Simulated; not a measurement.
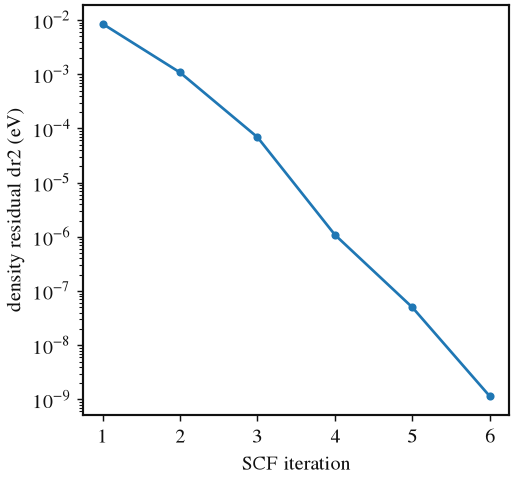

The plot shows the SCF iterations of a calculation: density residual dr2. The starting density is a sum of atomic densities corrected by a trained network.

SiO$_{2}$ (6 atoms in the cell), run with an electronic-structure code.

```
crystal:
  lattice:
    - [2.3035895684, -2.4657809962, 0.0]
    - [2.3035895684, 2.4657809962, 0.0]
    - [0.0, 0.0, 4.3946576275]
  atoms:
    - { symbol: Si, position: [0.327412415, 0.672587585, 0.211290623] }
    - { symbol: Si, position: [0.672587585, 0.327412415, 0.711290623] }
    - { symbol: O, position: [0.1504815484, 0.3734577482, 0.8944128035] }
    - { symbol: O, position: [0.8495184516, 0.6265422518, 0.3944128035] }
    - { symbol: O, position: [0.3734577482, 0.1504815484, 0.3944128035] }
    - { symbol: O, position: [0.6265422518, 0.8495184516, 0.8944128035] }
basis:
  ecutwfc: 420
kpoints:
  mp_grid: { grid: [8, 7, 7] }
hamiltonian:
  xc: pbe
scf:
  occupations: { method: gaussian, width: 0.02 }
  max_iter: 100
output:
  forces: true
  eigenvalues: true
  stress: true
```

Command:
```bash
dft run input.yaml --threads 1 --pin off --max-ram 2560MiB --backend cpu --events-out ev --progress --plain --runs-dir out
```

Did the calculation converge?

Answer. It converged, after 6 iterations. The residual falls at every step. The program put off closing at iteration 5, as it still lacked some of its checks.

Is anything amiss with this input?

Answer. The input holds an odd setting (a mesh that breaks the symmetry). The SCF closed; whether the result suffers can't be told from this run alone.

Time and hardware: the run behind this (6 atoms in its input) took 9.5 s (wall time) on one thread of AMD EPYC 7R43 (Zen 3), with a peak memory of 0.44 GiB. The host was shared with other jobs. The program was a development build.
